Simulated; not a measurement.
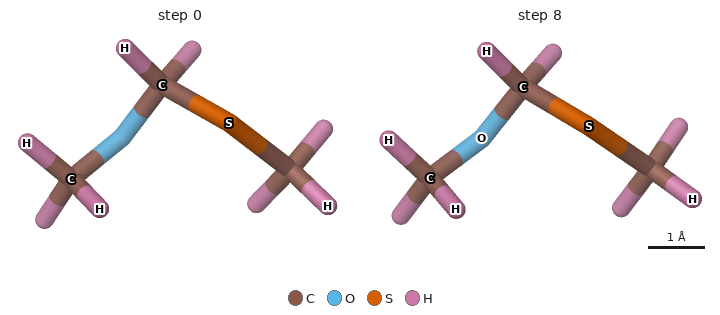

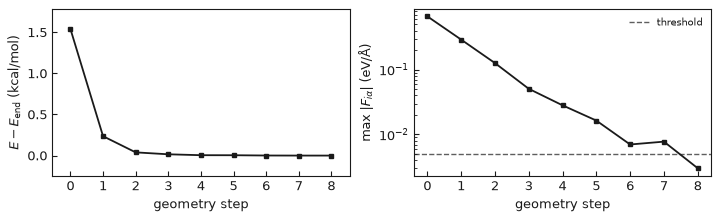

First and last geometry of a relaxation of C$_{3}$H$_{8}$OS, with the history of the run. Style: stick. Shown face on.

The start comes from PBE-D4/def2-SVP.

All numbers below come from an electronic-structure code, RKS PBE0-D4/def2-TZVP. Set-up: force threshold 0.005 eV/Å; at most 150 steps.

> What do the curves and the structures tell?

It converged. An H atom moves most after the best rigid fit: 0.15 Å. Largest moves by element: H 0.15 Å, S 0.06 Å, C 0.05 Å, O 0.02 Å. Some distances before and after: C–S 1.845 → 1.809 Å, C–S 1.822 → 1.798 Å, C–H 1.117 → 1.098 Å, C–O 1.416 → 1.407 Å. Over 8 geometry steps the energy falls by 1.54 kcal/mol. The largest force component goes from 0.66 to 0.003 eV/Å.

Timing: a run of the PBE0-D4/def2-TZVP relaxation behind this (13 atoms in its input) needed 35 s of wall time on 4 threads of Arm Neoverse V1. The host was shared, and the program was a development build.
